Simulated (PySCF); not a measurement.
Input file:

```
{"job": {"kind": "uv", "xc": "wB97X-D", "basis": "def2-SVPD", "nstates": 8, "ntriplets": 3}, "charge": 0, "multiplicity": 1}
C     -2.067521     0.131977     0.440518
C     -0.717097     0.542083    -0.142912
Si    -0.028517    -0.611185    -1.537261
C      1.327696    -1.149733    -0.252231
F      2.641142    -1.097507    -0.705401
Si     0.794953     0.221382     1.009242
C      1.972234     1.665832     0.984621
N      2.682235     2.564241     0.966279
H     -2.856026     0.241627    -0.302147
H     -2.054111    -0.906573     0.765675
H     -2.325324     0.751299     1.298583
H     -0.795168     1.585078    -0.457450
H      0.546295     0.093218    -2.676548
H     -0.923354    -1.694831    -1.942573
H      1.203262    -2.165925     0.134489
H      0.591701    -0.162039     2.405705
```

Launched as:

```sh
OMP_NUM_THREADS=1 python probes_run.py task.json out
```

Geometry: GFN2-xTB.

The calculation used wB97X-D/def2-SVPD, SCF density, gas phase in PySCF.

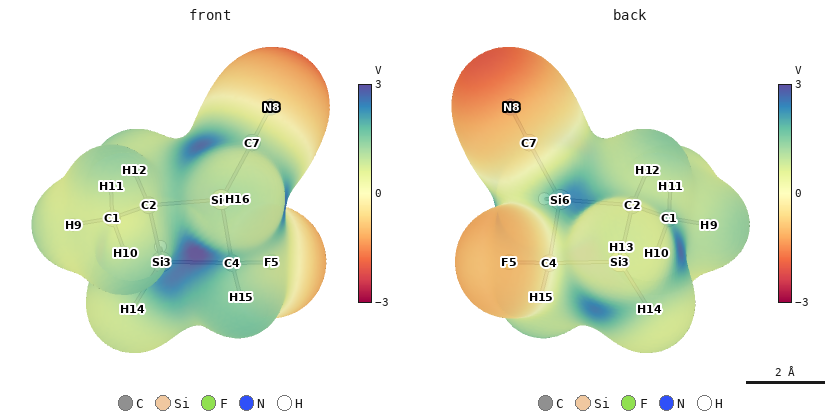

C₄H₈FNSi₂. The molecular electrostatic potential painted on the density surface at 0.004 e/bohr³, seen from the front and from behind; red is negative and blue positive.

Describe the electrostatic potential map.

The most negative region (about −2.0 V, or −46 kcal/mol for a unit charge) lies over N8, the most positive (about +2.9 V, or +67 kcal/mol for a unit charge) over Si6. N8 is a likely acceptor of a hydrogen bond.

How polar is the molecule by this calculation?

Its dipole moment is 5.24 D.

Run time: the TDDFT wB97X-D/def2-SVPD run behind this (16 atoms in its input) needed 2.1 min of wall time on one thread of Arm Neoverse V1, with a peak memory of 0.99 GiB. The host was shared, so the time is rough.
